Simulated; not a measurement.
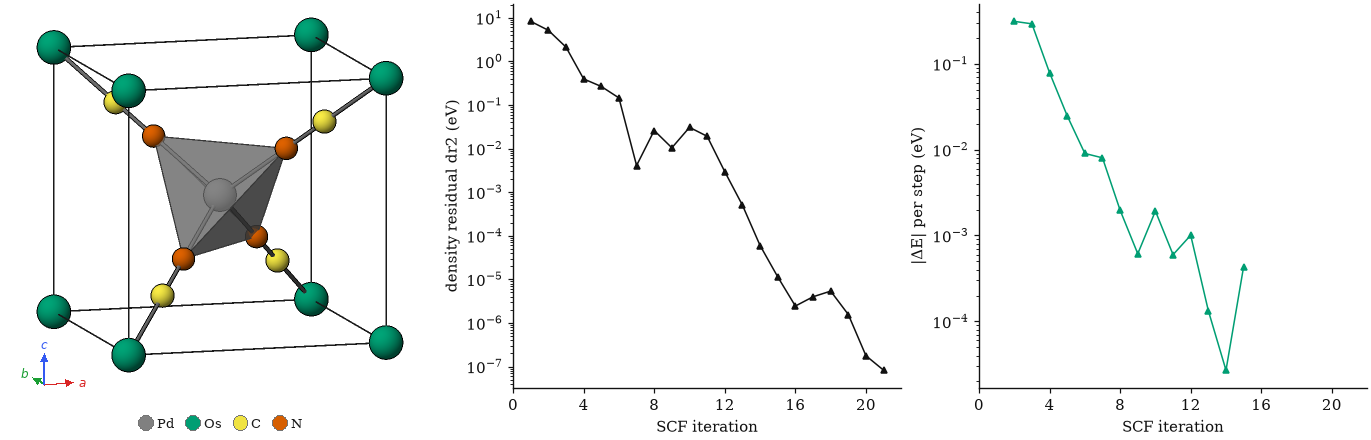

Beside the plot: the structure in its conventional cell.

The plot shows the SCF iterations of a calculation: density residual dr2, step-to-step change of the Harris–Foulkes energy. Energy differences below 3 × 10⁻⁶ eV aren't drawn. The starting density is a sum of atomic densities corrected by a trained network.

OsPdC4N4 (10 atoms in the cell), run with an electronic-structure code.

```
crystal:
  lattice:
    - [5.9722629798, 0.0, 0.0]
    - [0.0, 5.9722629798, 0.0]
    - [0.0, 0.0, 5.9722629798]
  atoms:
    - { symbol: Pd, position: [0.5, 0.5, 0.5] }
    - { symbol: Os, position: [0.0, 0.0, 0.0] }
    - { symbol: C, position: [0.1856190681, 0.1856190681, 0.1856190681] }
    - { symbol: C, position: [0.1856190681, 0.8143809319, 0.8143809319] }
    - { symbol: C, position: [0.8143809319, 0.1856190681, 0.8143809319] }
    - { symbol: C, position: [0.8143809319, 0.8143809319, 0.1856190681] }
    - { symbol: "N", position: [0.3002680166, 0.3002680166, 0.3002680166] }
    - { symbol: "N", position: [0.3002680166, 0.6997319834, 0.6997319834] }
    - { symbol: "N", position: [0.6997319834, 0.3002680166, 0.6997319834] }
    - { symbol: "N", position: [0.6997319834, 0.6997319834, 0.3002680166] }
basis:
  ecutwfc: 420
kpoints:
  mp_grid: { grid: [6, 6, 6] }
hamiltonian:
  xc: pbe
scf:
  occupations: { method: gaussian, width: 0.02 }
  mixing: { algorithm: anderson, beta: 0.05 }
output:
  forces: true
  eigenvalues: true
  stress: true
```

Run as:
```bash
dft run input.yaml --threads 1 --pin off --max-ram 2560MiB --backend cpu --events-out ev --progress --plain --runs-dir out
```

> Did the calculation converge?

Converged, in 21 iterations. The residual falls unevenly and jumps up by a factor of two or more twice on the way down.

> Read the residual at the first and at the last step drawn.

It starts near 8 and ends near 8 × 10⁻⁸ eV.

Time and hardware: the run behind this (10 atoms in its input) took 17 s of wall time on one thread of Intel Xeon Platinum 8488C (Sapphire Rapids), with a peak memory of 0.55 GiB. The host was shared with other jobs. The program was a development build.
